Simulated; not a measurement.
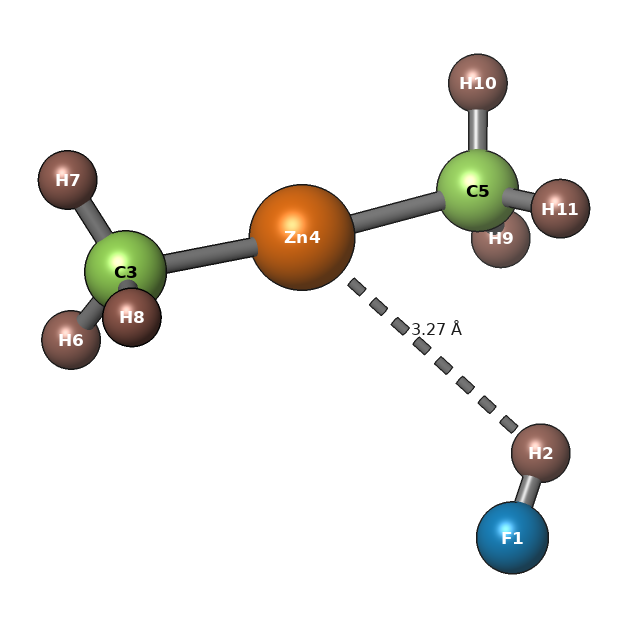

Two molecules or ions; the broken line marks their closest contact (measured against van der Waals radii). Geometry: a pair of rigid molecules at a changed separation. Program: an electronic-structure code.

**Which two species are they?**

HF and C2H6Zn (`F.[CH3][Zn][CH3]`).

Give the counterpoise-corrected interaction energy (kJ/mol, monomers kept as in the pair) with ωB97M-V/def2-TZVPPD; B3LYP-D4/def2-TZVPPD; PBE-D4/def2-TZVPPD.

```tsv
level	interaction energy (kJ/mol)
ωB97M-V/def2-TZVPPD	−10.2
B3LYP-D4/def2-TZVPPD	−9.3
PBE-D4/def2-TZVPPD	−10.5
```

Cost: 9 timed runs behind this needed 1.9 to 4.1 s of wall time each (median 2.7 s), on one NVIDIA H100 GPU, with 2 threads (processor not recorded). Some shared GPUs; development build.
